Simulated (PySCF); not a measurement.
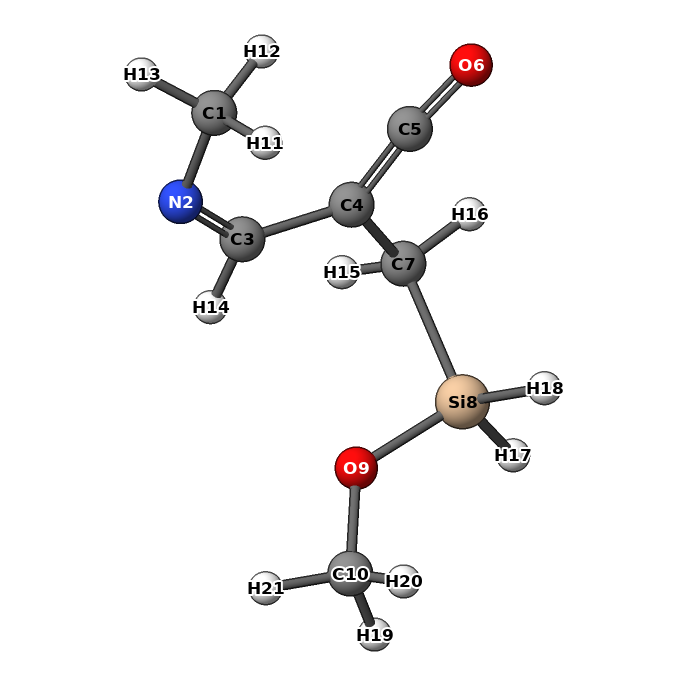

The questions are on isotropic NMR shieldings of the H atoms. The geometry was computed by an optimisation with GFN2-xTB. No frequency run is at hand to confirm it as a minimum. Level of theory: GIAO PBE0/pcSseg-1 NMR shielding, non-relativistic, gas phase (PySCF 2.14.0).

Q: Which H atom is the most shielded (lowest chemical shift)?

A: H16 (30.66 ppm).

Q: Which H atom is the least shielded (highest chemical shift)?

A: H14 (24.31 ppm).

Q: How wide is the range of H shifts?

A: 6.35 ppm.

List the isotropic NMR shieldings of the H atoms.

```csv
atom,σ (ppm)
H11,28.51
H12,28.86
H13,27.39
H14,24.31
H15,29.94
H16,30.66
H17,26.65
H18,26.91
H19,27.95
H20,28.06
H21,27.62
```

The geometry is semi-empirical. Around Si such bond lengths and angles can be off by a tenth of an ångström or more and by several degrees, and values that hang on the shape move with them.

Cost: the PBE0/pcSseg-1 NMR shielding run behind this (21 atoms in its input) took 2 min on one thread of Arm Neoverse N1, with a peak memory of 1.1 GiB. The host was shared with other jobs.
